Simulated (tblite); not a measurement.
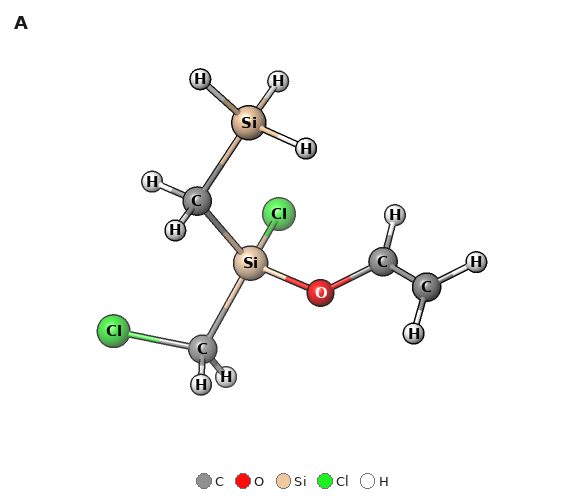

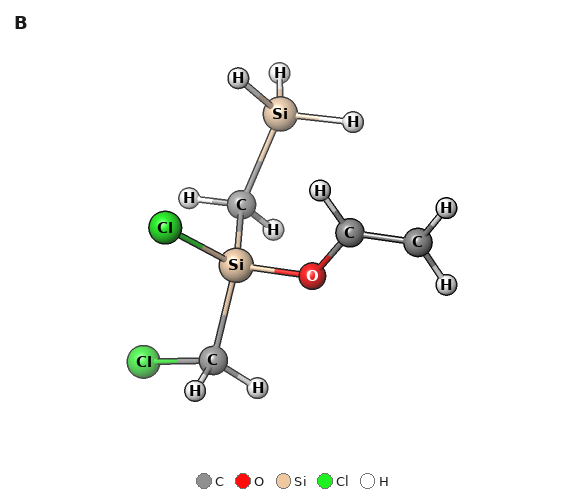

Distant atoms are faded towards the background colour. The geometry was computed by an optimisation with GFN2-xTB. A GFN2-xTB frequency run at this geometry shows a minimum.

### How are A and B related: the same structure turned, mirror images, conformers, diastereomers or constitutional isomers?

They are enantiomers, mirror images that no rotation superimposes: A is C=CO[Si@](Cl)(C[SiH3])CCl (S), B is C=CO[Si@@](Cl)(C[SiH3])CCl (R). Their energies are equal.

Run time: the GFN2-xTB harmonic vibrations run behind this (19 atoms in its input) took 1.3 s on one thread of Arm Neoverse V1, with a peak memory of 0.17 GiB. The host was shared, so the time is rough.
